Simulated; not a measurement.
Run report: Hg2Sb2Pt, geometry relaxation (part 1 of 2)

- system: Hg2Sb2Pt (Immm, 5 atoms in the cell)
- method: DFT, PBEsol, plane waves, PAW, no spin polarisation

The structure was built on a prototype by a generator; it need not be a known phase. Figures and captions count atoms from 1; the log counts them from 0 in places.

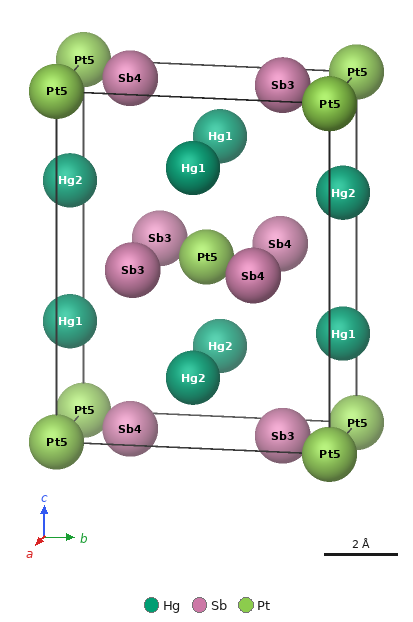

*The structure as given in the input (spheres-only view of the cell 2 times as large as that of the calculation, set on its symmetry axes, seen slightly off an axis; atoms are numbered from 1 in the order of the input).*

Input file:
```yaml
crystal:
  lattice:
    - [-1.92987134, 3.82516881, 4.95386007]
    - [1.92987134, -3.82516881, 4.95386007]
    - [1.92987134, 3.82516881, -4.95386007]
  atoms:
    - { symbol: Hg, position: [0.29905158, 0.79905158, 0.5] }
    - { symbol: Hg, position: [0.70094842, 0.20094842, 0.5] }
    - { symbol: Sb, position: [0.77921615, 0.5, 0.27921615] }
    - { symbol: Sb, position: [0.22078385, 0.5, 0.72078385] }
    - { symbol: Pt, position: [0.0, 0.0, 0.0] }
kpoints:
  mp_grid: { grid: [6, 6, 6] }
hamiltonian:
  xc: pbesol
scf:
  occupations: { method: fermi_dirac, width: 0.03 }
relax:
  f_tol: 0.01
  cell: {}
  max_steps: 120
```

Machine: 2 threads of AMD EPYC (Zen 3), 189 GiB of memory available, shared host.

Run as:
```bash
dft run input.yaml --threads 2 --pin off --max-ram 2211MiB --backend cpu --events-out ev --progress --plain --runs-dir out
```

What the program printed:
```
Engine: dft, x86_64-unknown-linux-gnu
Pseudopotentials: kind: paw
Pseudopotential: Hg, paw, valence charge 20, recommended cutoff 420 eV (normal), Hg.paw
Pseudopotential: Sb, paw, valence charge 15, recommended cutoff 420 eV (normal), Sb.paw
Pseudopotential: Pt, paw, valence charge 18, recommended cutoff 420 eV (normal), Pt.paw
Functional definition: PBEsol
  exchange = pbesol_x
  correlation = pbesol_c
Crystal: 5 atoms, lattice volume = 146.279 Å³
Basis set: ecut = 420 eV, 2847 PW (Γ), exchange–correlation on 90×90×90 points (8 copies of the dense FFT grid, shifted against one another)
Bands: 53, of which v1, the nominal top of the filled ones, is band 44 counted from 1 (43 counted from 0)
Symmetry: 8 space group operations
Space group: Immm (ITA 71), of the structure as read, at distance tolerance 5.3e-5 Å
k-points: 46 of 216
Non-local potential: Hg, projectors of the file, l = 0: 3, l = 1: 2, l = 2: 2, l = 3: 1
Non-local potential: Sb, projectors of the file, l = 0: 2, l = 1: 2, l = 2: 2, l = 3: 2
Non-local potential: Pt, projectors of the file, l = 0: 3, l = 1: 2, l = 2: 2, l = 3: 1
PAW form: soft (Blöchl's): semilocal exchange-correlation on the pseudo side does not see the compensation charge
PAW frozen core: Hg, regenerated for the run's functional, and the local potential with it (the file was generated under x = pbe(κ = 0.804, μ = 0.2195149727645171), c = pbe(β = 0.06672455060314922))
PAW frozen core: Sb, regenerated for the run's functional, and the local potential with it (the file was generated under x = pbe(κ = 0.804, μ = 0.2195149727645171), c = pbe(β = 0.06672455060314922))
PAW frozen core: Pt, regenerated for the run's functional, and the local potential with it (the file was generated under x = pbe(κ = 0.804, μ = 0.2195149727645171), c = pbe(β = 0.06672455060314922))
PAW one-centre angular grid: Hg, 590 points (default); XC on 64 Gauss nodes
PAW one-centre angular grid: Sb, 590 points (default); XC on 64 Gauss nodes
PAW one-centre angular grid: Pt, 590 points (default); XC on 64 Gauss nodes
Initial density: superposition of atomic densities (neutral atoms: chi_scale 0, normalization atom), corrected by the library's trained network
Initial wavefunctions: pseudopotential atomic-orbital guess
Functional: x = pbesol(κ = 0.804, μ = 0.12345679012345678), c = pbesol(β = 0.046)
SCF iter   1: F=—  HF=-52534.931383 eV  |F-HF|=—  |Δ(HF+E_count)|=         —  Δρ=4.05e-3  dr2=3.34e-2  ethr=1.77e-3  ⟨swp⟩=6.6  Hψ=9084  notcnv=0  defer=13
preconditioner: auto → LDOS  [metal: Δε(μ)=0.024 eV  Ē_g=8.622 eV  σ=0.030 eV  W_gap=0.19  n_scr=44 (ndim 8)  ℏωp=20.4 eV  f_vac=0.030  D(μ)=3.87/eV (n_scr^D=24)  β→1.0]
SCF iter   2: F=—  HF=-52534.925944 eV  |F-HF|=—  |Δ(HF+E_count)|=   5.44e-3  Δρ=2.77e-3  dr2=1.04e-2  ethr=3.79e-5  ⟨swp⟩=3.0  Hψ=4818  notcnv=0  defer=110
SCF iter   3: F=—  HF=-52534.922855 eV  |F-HF|=—  |Δ(HF+E_count)|=   3.09e-3  Δρ=7.10e-4  dr2=9.43e-4  ethr=1.18e-5  ⟨swp⟩=2.0  Hψ=4518  notcnv=0  defer=110
SCF iter   4: F=—  HF=-52534.922622 eV  |F-HF|=—  |Δ(HF+E_count)|=   2.33e-4  Δρ=1.88e-4  dr2=1.05e-4  ethr=1.07e-6  ⟨swp⟩=2.9  Hψ=4496  notcnv=0  defer=110
SCF iter   5: F=—  HF=-52534.922605 eV  |F-HF|=—  |Δ(HF+E_count)|=   1.61e-5  Δρ=4.58e-5  dr2=4.75e-6  ethr=1.19e-7  ⟨swp⟩=2.0  Hψ=3641  notcnv=0  defer=110
SCF iter   6: F=—  HF=-52534.922610 eV  |F-HF|=—  |Δ(HF+E_count)|=   4.87e-6  Δρ=1.85e-5  dr2=7.96e-7  ethr=5.40e-9  ⟨swp⟩=2.0  Hψ=3799  notcnv=0  defer=110
SCF iter   7: F=-52534.922610 eV  HF=-52534.922610 eV  |F-HF|=3.42e-8  |Δ(HF+E_count)|=   1.54e-7  Δρ=6.30e-6  dr2=6.77e-8  ethr=1.14e-10  ⟨swp⟩=3.1  Hψ=9952  notcnv=0
SCF 1 converged in 7 iterations: F = -52534.922610 eV  dr2 = 6.77e-8
  greatest PAW one-centre occupation: 1.000 electrons in one spin orbital (limit 2), on the Hg atom at site 1 (counted from 0), in its partial waves of l = 0
relax step   1: F+E_penalty+E_count = -52534.92261009 eV  Δ(F+E_penalty+E_count) = +0.000e0 eV  max|allowed force component| = 8.270e-1 eV/Å  Δτ_max = 0.0000 Å  P = -1.949 GPa  Ω = 146.279 Å³  (7 SCF iters, dr2 threshold 1.00e-7 eV, accepted)
Crystal: 5 atoms, lattice volume = 135.266 Å³
Basis set: ecut = 420 eV, 2649 PW (Γ), exchange–correlation on 90×90×90 points (8 copies of the dense FFT grid, shifted against one another)
Initial density: handed on by an earlier stage of this run
Initial wavefunctions: those handed on with the density
iter 1 solved again at ethr=1.06e-4 eV; its pass at ethr=3.10e-3 eV (dr2=9.36e-2 eV) is discarded
SCF iter   1: F=—  HF=-52535.377020 eV  |F-HF|=—  |Δ(HF+E_count)|=         —  Δρ=7.26e-3  dr2=9.53e-2  ethr=1.06e-4  ⟨swp⟩=2.5  Hψ=12119  notcnv=0
preconditioner: auto → LDOS  [metal: Δε(μ)=0.029 eV  Ē_g=8.785 eV  σ=0.030 eV  W_gap=0.23  n_scr=40 (ndim 8)  ℏωp=21.2 eV  f_vac=0.011  D(μ)=2.08/eV (n_scr^D=8)  β→1.0]
SCF iter   2: F=—  HF=-52535.367193 eV  |F-HF|=—  |Δ(HF+E_count)|=   9.83e-3  Δρ=4.30e-3  dr2=2.68e-2  ethr=1.06e-4  ⟨swp⟩=3.0  Hψ=4022  notcnv=0
preconditioner: auto → Kerker (q_TF=auto, 2.540 Å⁻¹)  [metal: Δε(μ)=0.040 eV  Ē_g=8.880 eV  σ=0.030 eV  W_gap=0.30  n_scr=40 (ndim 8)  ℏωp=21.2 eV  f_vac=0.010  D(μ)=2.14/eV (n_scr^D=8)  β→0.5]
SCF iter   3: F=—  HF=-52535.360035 eV  |F-HF|=—  |Δ(HF+E_count)|=   7.16e-3  Δρ=1.11e-3  dr2=1.26e-3  ethr=3.04e-5  ⟨swp⟩=2.0  Hψ=3823  notcnv=0  defer=35
SCF iter   4: F=—  HF=-52535.359935 eV  |F-HF|=—  |Δ(HF+E_count)|=   9.98e-5  Δρ=2.71e-4  dr2=1.57e-4  ethr=1.44e-6  ⟨swp⟩=2.3  Hψ=4233  notcnv=0  defer=35
SCF iter   5: F=—  HF=-52535.359914 eV  |F-HF|=—  |Δ(HF+E_count)|=   2.06e-5  Δρ=1.01e-4  dr2=2.89e-5  ethr=1.78e-7  ⟨swp⟩=2.0  Hψ=2869  notcnv=0  defer=35
SCF iter   6: F=—  HF=-52535.359911 eV  |F-HF|=—  |Δ(HF+E_count)|=   3.07e-6  Δρ=3.07e-5  dr2=3.47e-6  ethr=3.29e-8  ⟨swp⟩=2.0  Hψ=2620  notcnv=0  defer=35
SCF iter   7: F=-52535.359910 eV  HF=-52535.359911 eV  |F-HF|=1.82e-7  |Δ(HF+E_count)|=   4.32e-7  Δρ=1.10e-5  dr2=4.41e-7  ethr=5.68e-10  ⟨swp⟩=5.0  Hψ=8184  notcnv=0
SCF 2 converged in 7 iterations: F = -52535.359910 eV  dr2 = 4.41e-7
[... from here on the iterations of each SCF are left out, up to the last one ...]
relax step   2: F+E_penalty+E_count = -52535.35991041 eV  Δ(F+E_penalty+E_count) = -4.373e-1 eV  max|allowed force component| = 2.005e-1 eV/Å  Δτ_max = 0.1842 Å  P = -3.861 GPa  Ω = 135.266 Å³  energy of the carried Pulay correction = +2.814e-3 eV  (7 SCF iters, dr2 threshold 5.00e-7 eV, accepted)
Crystal: 5 atoms, lattice volume = 121.030 Å³
Basis set: ecut = 420 eV, 2325 PW (Γ), exchange–correlation on 90×90×90 points (8 copies of the dense FFT grid, shifted against one another)
preconditioner: auto → Kerker (q_TF=auto, 2.587 Å⁻¹)  [metal: Δε(μ)=0.015 eV  Ē_g=9.258 eV  σ=0.030 eV  W_gap=0.12  n_scr=40 (ndim 8)  ℏωp=22.4 eV  f_vac=0.000  D(μ)=2.56/eV (n_scr^D=16)]
SCF 3 converged in 7 iterations: F = -52535.697746 eV  dr2 = 4.89e-8
relax step   3: F+E_penalty+E_count = -52535.69774637 eV  Δ(F+E_penalty+E_count) = -3.378e-1 eV  max|allowed force component| = 2.658e-1 eV/Å  Δτ_max = 0.1356 Å  P = -0.662 GPa  Ω = 121.030 Å³  energy of the carried Pulay correction = +6.795e-3 eV  (7 SCF iters, dr2 threshold 5.00e-7 eV, accepted)
Crystal: 5 atoms, lattice volume = 113.640 Å³
Basis set: ecut = 420 eV, 2191 PW (Γ), exchange–correlation on 90×90×90 points (8 copies of the dense FFT grid, shifted against one another)
preconditioner: auto → Resta (q_TF=auto, 2.614 Å⁻¹)  ε∞=6.8  [insulator: Δε(μ)=0.106 eV  Ē_g=9.630 eV  σ=0.030 eV  W_gap=0.62  n_scr=44 (ndim 8)  ℏωp=23.1 eV  f_vac=0.000  D(μ)=1.98/eV (n_scr^D=8)  ε∞_Penn≈6.8]
preconditioner: auto → Kerker (q_TF=auto, 2.614 Å⁻¹)  [metal: Δε(μ)=0.059 eV  Ē_g=9.662 eV  σ=0.030 eV  W_gap=0.43  n_scr=44 (ndim 8)  ℏωp=23.1 eV  f_vac=0.000  D(μ)=2.07/eV (n_scr^D=8)]
SCF 4 converged in 6 iterations: F = -52535.759073 eV  dr2 = 7.42e-8
relax step   4: F+E_penalty+E_count = -52535.75907316 eV  Δ(F+E_penalty+E_count) = -6.133e-2 eV  max|allowed force component| = 2.466e-1 eV/Å  Δτ_max = 0.1781 Å  P = +2.548 GPa  Ω = 113.640 Å³  energy of the carried Pulay correction = +9.035e-3 eV  (6 SCF iters, dr2 threshold 5.00e-7 eV, accepted)
Crystal: 5 atoms, lattice volume = 117.317 Å³
Basis set: ecut = 420 eV, 2299 PW (Γ), exchange–correlation on 90×90×90 points (8 copies of the dense FFT grid, shifted against one another)
preconditioner: auto → Kerker (q_TF=auto, 2.601 Å⁻¹)  [metal: Δε(μ)=0.043 eV  Ē_g=9.520 eV  σ=0.030 eV  W_gap=0.33  n_scr=44 (ndim 8)  ℏωp=22.7 eV  f_vac=0.000  D(μ)=2.36/eV (n_scr^D=8)]
SCF 5 converged in 6 iterations: F = -52535.809161 eV  dr2 = 2.17e-7
relax step   5: F+E_penalty+E_count = -52535.80916117 eV  Δ(F+E_penalty+E_count) = -5.009e-2 eV  max|allowed force component| = 9.821e-2 eV/Å  Δτ_max = 0.0538 Å  P = -0.173 GPa  Ω = 117.317 Å³  energy of the carried Pulay correction = +7.905e-3 eV  (6 SCF iters, dr2 threshold 5.00e-7 eV, accepted)
Crystal: 5 atoms, lattice volume = 117.001 Å³
Basis set: ecut = 420 eV, 2287 PW (Γ), exchange–correlation on 90×90×90 points (8 copies of the dense FFT grid, shifted against one another)
preconditioner: auto → Kerker (q_TF=auto, 2.602 Å⁻¹)  [metal: Δε(μ)=0.027 eV  Ē_g=9.533 eV  σ=0.030 eV  W_gap=0.22  n_scr=44 (ndim 8)  ℏωp=22.8 eV  f_vac=0.000  D(μ)=3.64/eV (n_scr^D=24)]
SCF 6 converged in 6 iterations: F = -52535.848687 eV  dr2 = 5.76e-8
relax step   6: F+E_penalty+E_count = -52535.84868652 eV  Δ(F+E_penalty+E_count) = -3.953e-2 eV  max|allowed force component| = 3.780e-2 eV/Å  Δτ_max = 0.0331 Å  P = +0.055 GPa  Ω = 117.001 Å³  energy of the carried Pulay correction = +8.001e-3 eV  (6 SCF iters, dr2 threshold 5.00e-7 eV, accepted)
Crystal: 5 atoms, lattice volume = 116.453 Å³
Basis set: ecut = 420 eV, 2275 PW (Γ), exchange–correlation on 90×90×90 points (8 copies of the dense FFT grid, shifted against one another)
preconditioner: auto → Kerker (q_TF=auto, 2.604 Å⁻¹)  [metal: Δε(μ)=0.023 eV  Ē_g=9.571 eV  σ=0.030 eV  W_gap=0.19  n_scr=44 (ndim 8)  ℏωp=22.8 eV  f_vac=0.000  D(μ)=2.49/eV (n_scr^D=8)]
SCF 7 converged in 6 iterations: F = -52535.909376 eV  dr2 = 2.14e-7
relax step   7: F+E_penalty+E_count = -52535.90937606 eV  Δ(F+E_penalty+E_count) = -6.069e-2 eV  max|allowed force component| = 1.441e-1 eV/Å  Δτ_max = 0.0456 Å  P = +0.465 GPa  Ω = 116.453 Å³  energy of the carried Pulay correction = +8.168e-3 eV  (6 SCF iters, dr2 threshold 5.00e-7 eV, accepted)
Crystal: 5 atoms, lattice volume = 116.067 Å³
Basis set: ecut = 420 eV, 2269 PW (Γ), exchange–correlation on 90×90×90 points (8 copies of the dense FFT grid, shifted against one another)
preconditioner: auto → Kerker (q_TF=auto, 2.605 Å⁻¹)  [metal: Δε(μ)=0.009 eV  Ē_g=9.574 eV  σ=0.030 eV  W_gap=0.07  n_scr=44 (ndim 8)  ℏωp=22.9 eV  f_vac=0.001  D(μ)=4.47/eV (n_scr^D=44)]
SCF 8 converged in 6 iterations: F = -52535.925866 eV  dr2 = 4.19e-7
relax step   8: F+E_penalty+E_count = -52535.92586643 eV  Δ(F+E_penalty+E_count) = -1.649e-2 eV  max|allowed force component| = 1.997e-1 eV/Å  Δτ_max = 0.0197 Å  P = +0.180 GPa  Ω = 116.067 Å³  energy of the carried Pulay correction = +8.285e-3 eV  (6 SCF iters, dr2 threshold 5.00e-7 eV, accepted)
Crystal: 5 atoms, lattice volume = 115.268 Å³
Basis set: ecut = 420 eV, 2257 PW (Γ), exchange–correlation on 90×90×90 points (8 copies of the dense FFT grid, shifted against one another)
preconditioner: auto → Kerker (q_TF=auto, 2.608 Å⁻¹)  [metal: Δε(μ)=0.062 eV  Ē_g=9.619 eV  σ=0.030 eV  W_gap=0.45  n_scr=36 (ndim 8)  ℏωp=22.9 eV  f_vac=0.003  D(μ)=1.84/eV (n_scr^D=8)]
SCF 9 converged in 6 iterations: F = -52535.972877 eV  dr2 = 4.29e-7
relax step   9: F+E_penalty+E_count = -52535.97287680 eV  Δ(F+E_penalty+E_count) = -4.701e-2 eV  max|allowed force component| = 1.491e-1 eV/Å  Δτ_max = 0.0480 Å  P = +0.573 GPa  Ω = 115.268 Å³  energy of the carried Pulay correction = +8.531e-3 eV  (6 SCF iters, dr2 threshold 5.00e-7 eV, accepted)
Crystal: 5 atoms, lattice volume = 115.750 Å³
Basis set: ecut = 420 eV, 2245 PW (Γ), exchange–correlation on 90×90×90 points (8 copies of the dense FFT grid, shifted against one another)
preconditioner: auto → Kerker (q_TF=auto, 2.606 Å⁻¹)  [metal: Δε(μ)=0.052 eV  Ē_g=9.603 eV  σ=0.030 eV  W_gap=0.40  n_scr=28 (ndim 8)  ℏωp=22.9 eV  f_vac=0.009  D(μ)=2.31/eV (n_scr^D=8)]
SCF 10 converged in 7 iterations: F = -52535.956968 eV  dr2 = 5.90e-8
relax step  10: F+E_penalty+E_count = -52535.95696798 eV  Δ(F+E_penalty+E_count) = +1.591e-2 eV  max|allowed force component| = 2.474e-1 eV/Å  Δτ_max = 0.0806 Å  P = +0.286 GPa  Ω = 115.750 Å³  energy of the carried Pulay correction = +8.383e-3 eV  (7 SCF iters, dr2 threshold 5.00e-7 eV, rejected (line search))
Crystal: 5 atoms, lattice volume = 116.332 Å³
Basis set: ecut = 420 eV, 2261 PW (Γ), exchange–correlation on 90×90×90 points (8 copies of the dense FFT grid, shifted against one another)
preconditioner: auto → Kerker (q_TF=auto, 2.604 Å⁻¹)  [metal: Δε(μ)=0.077 eV  Ē_g=9.553 eV  σ=0.030 eV  W_gap=0.43  n_scr=36 (ndim 8)  ℏωp=22.8 eV  f_vac=0.007  D(μ)=2.78/eV (n_scr^D=12)]
SCF 11 converged in 10 iterations: F = -52535.977634 eV  dr2 = 1.19e-11
relax step  11: F+E_penalty+E_count = -52535.97763413 eV  Δ(F+E_penalty+E_count) = -4.757e-3 eV  max|allowed force component| = 4.162e-2 eV/Å  Δτ_max = 0.0319 Å  P = -0.314 GPa  Ω = 116.332 Å³  energy of the carried Pulay correction = +8.204e-3 eV  (10 SCF iters, accepted)
Crystal: 5 atoms, lattice volume = 116.392 Å³
preconditioner: auto → Kerker (q_TF=auto, 2.604 Å⁻¹)  [metal: Δε(μ)=0.014 eV  Ē_g=9.565 eV  σ=0.030 eV  W_gap=0.12  n_scr=36 (ndim 8)  ℏωp=22.8 eV  f_vac=0.008  D(μ)=2.07/eV (n_scr^D=8)]
SCF 12 converged in 5 iterations: F = -52535.980311 eV  dr2 = 2.62e-7
relax step  12: F+E_penalty+E_count = -52535.98031058 eV  Δ(F+E_penalty+E_count) = -2.676e-3 eV  max|allowed force component| = 9.601e-3 eV/Å  Δτ_max = 0.0033 Å  P = -0.183 GPa  Ω = 116.392 Å³  energy of the carried Pulay correction = +8.186e-3 eV  (5 SCF iters, dr2 threshold 5.00e-7 eV, accepted)
Crystal: 5 atoms, lattice volume = 116.063 Å³
Basis set: ecut = 420 eV, 2253 PW (Γ), exchange–correlation on 90×90×90 points (8 copies of the dense FFT grid, shifted against one another)
preconditioner: auto → Kerker (q_TF=auto, 2.605 Å⁻¹)  [metal: Δε(μ)=0.019 eV  Ē_g=9.579 eV  σ=0.030 eV  W_gap=0.16  n_scr=36 (ndim 8)  ℏωp=22.9 eV  f_vac=0.007  D(μ)=2.21/eV (n_scr^D=8)]
SCF 13 converged in 4 iterations: F = -52535.981373 eV  dr2 = 2.81e-7
relax step  13: F+E_penalty+E_count = -52535.98137296 eV  Δ(F+E_penalty+E_count) = -1.062e-3 eV  max|allowed force component| = 1.003e-2 eV/Å  Δτ_max = 0.0015 Å  P = +0.003 GPa  Ω = 116.063 Å³  energy of the carried Pulay correction = +8.287e-3 eV  (4 SCF iters, dr2 threshold 5.00e-7 eV, accepted)
Crystal: 5 atoms, lattice volume = 116.013 Å³
preconditioner: auto → Kerker (q_TF=auto, 2.605 Å⁻¹)  [metal: Δε(μ)=0.023 eV  Ē_g=9.581 eV  σ=0.030 eV  W_gap=0.19  n_scr=36 (ndim 8)  ℏωp=22.9 eV  f_vac=0.007  D(μ)=2.17/eV (n_scr^D=8)]
SCF 14 converged in 5 iterations: F = -52535.981403 eV  dr2 = 1.89e-9
relax step  14: F+E_penalty+E_count = -52535.98140304 eV  Δ(F+E_penalty+E_count) = -3.007e-5 eV  max|allowed force component| = 4.286e-3 eV/Å  Δτ_max = 0.0012 Å  P = +0.005 GPa  Ω = 116.013 Å³  energy of the carried Pulay correction = +8.302e-3 eV  (5 SCF iters, dr2 threshold 6.29e-9 eV, accepted)
Initial wavefunctions: pseudopotential atomic-orbital guess (no wavefunctions were taken with the density)
preconditioner: auto → Kerker (q_TF=auto, 2.605 Å⁻¹)  [metal: Δε(μ)=0.022 eV  Ē_g=9.582 eV  σ=0.030 eV  W_gap=0.18  n_scr=36 (ndim 8)  ℏωp=22.9 eV  f_vac=0.007  D(μ)=2.17/eV (n_scr^D=8)]
SCF 15 converged in 8 iterations: F = -52535.978851 eV  dr2 = 6.46e-12
relax step  15: F+E_penalty+E_count = -52535.97885118 eV  Δ(F+E_penalty+E_count) = +2.552e-3 eV  max|allowed force component| = 4.391e-3 eV/Å  Δτ_max = 0.0000 Å  P = +0.011 GPa  Ω = 116.013 Å³  stress off target by 8.17e-2 GPa  SCF on the basis re-selected at this cell (its energy is not comparable with the rows above)  (8 SCF iters)
basis re-selected at this cell: Δ(F+E_penalty+E_count) = +2.552e-3 eV, ΔP = +0.006 GPa vs the last step (what re-selecting the basis moved, of the pressure what is left beyond the Pulay correction that the steps carried, after the strain that the cell walked since its last selection, with what the two solves' SCF thresholds leave and, on support functions, any second-order correction that the steps lacked; it is no measure of the basis error at this ecutwfc). This SCF's stress stands 8.17e-2 GPa from its target on what of the cell is left free (relax.cell.stress_tol is 5.00e-2 GPa) and its largest allowed force component is 4.39e-3 eV/Å (relax.f_tol is 1.00e-2 eV/Å): not within both, so this SCF does not close the relaxation
Crystal: 5 atoms, lattice volume = 116.032 Å³
preconditioner: auto → Kerker (q_TF=auto, 2.605 Å⁻¹)  [metal: Δε(μ)=0.027 eV  Ē_g=9.581 eV  σ=0.030 eV  W_gap=0.22  n_scr=36 (ndim 8)  ℏωp=22.9 eV  f_vac=0.007  D(μ)=2.10/eV (n_scr^D=8)]
SCF 16 converged in 5 iterations: F = -52535.978896 eV  dr2 = 4.03e-9
relax step  16: F+E_penalty+E_count = -52535.97889555 eV  Δ(F+E_penalty+E_count) = -4.437e-5 eV  max|allowed force component| = 3.353e-4 eV/Å  Δτ_max = 0.0014 Å  P = -0.001 GPa  Ω = 116.032 Å³  energy of the carried Pulay correction = -7.657e-6 eV  (5 SCF iters, dr2 threshold 1.67e-8 eV, accepted)
iter 1 solved again at ethr=7.35e-8 eV; its pass at ethr=3.10e-3 eV (dr2=6.47e-5 eV) is discarded
SCF iter   1: F=—  HF=-52535.978981 eV  |F-HF|=—  |Δ(HF+E_count)|=         —  Δρ=6.95e-5  dr2=1.20e-7  ethr=7.35e-8  ⟨swp⟩=3.5  Hψ=15616  notcnv=0
preconditioner: auto → Kerker (q_TF=auto, 2.605 Å⁻¹)  [metal: Δε(μ)=0.027 eV  Ē_g=9.581 eV  σ=0.030 eV  W_gap=0.22  n_scr=36 (ndim 8)  ℏωp=22.9 eV  f_vac=0.007  D(μ)=2.11/eV (n_scr^D=8)]
SCF iter   2: F=—  HF=-52535.978895 eV  |F-HF|=—  |Δ(HF+E_count)|=   8.57e-5  Δρ=3.53e-5  dr2=3.23e-8  ethr=1.36e-10  ⟨swp⟩=2.0  Hψ=4252  notcnv=0
SCF iter   3: F=—  HF=-52535.978898 eV  |F-HF|=—  |Δ(HF+E_count)|=   3.03e-6  Δρ=4.70e-7  dr2=7.86e-10  ethr=3.67e-11  ⟨swp⟩=1.0  Hψ=2438  notcnv=0
SCF iter   4: F=—  HF=-52535.978898 eV  |F-HF|=—  |Δ(HF+E_count)|=  8.73e-11  Δρ=3.21e-7  dr2=2.76e-10  ethr=1.00e-12  ⟨swp⟩=2.0  Hψ=2617  notcnv=0
SCF iter   5: F=-52535.978898 eV  HF=-52535.978898 eV  |F-HF|=1.46e-11  |Δ(HF+E_count)|=  4.37e-11  Δρ=1.34e-7  dr2=2.81e-11  ethr=1.00e-12  ⟨swp⟩=3.9  Hψ=8307  notcnv=0
SCF 17 converged in 5 iterations: F = -52535.978898 eV  dr2 = 2.81e-11
relax step  17: F+E_penalty+E_count = -52535.97889824 eV  Δ(F+E_penalty+E_count) = -2.688e-6 eV  max|allowed force component| = 3.463e-4 eV/Å  Δτ_max = 0.0000 Å  P = -0.001 GPa  Ω = 116.032 Å³  stress off target by 5.33e-3 GPa  SCF on the basis re-selected at this cell (its energy is not comparable with the rows above)  (5 SCF iters)
```

The PBEsol relaxation behind this (5 atoms in its input) needed 2.8 min on 2 threads of AMD EPYC (Zen 3). The machine was shared, so the time is rough. The program was a development build.
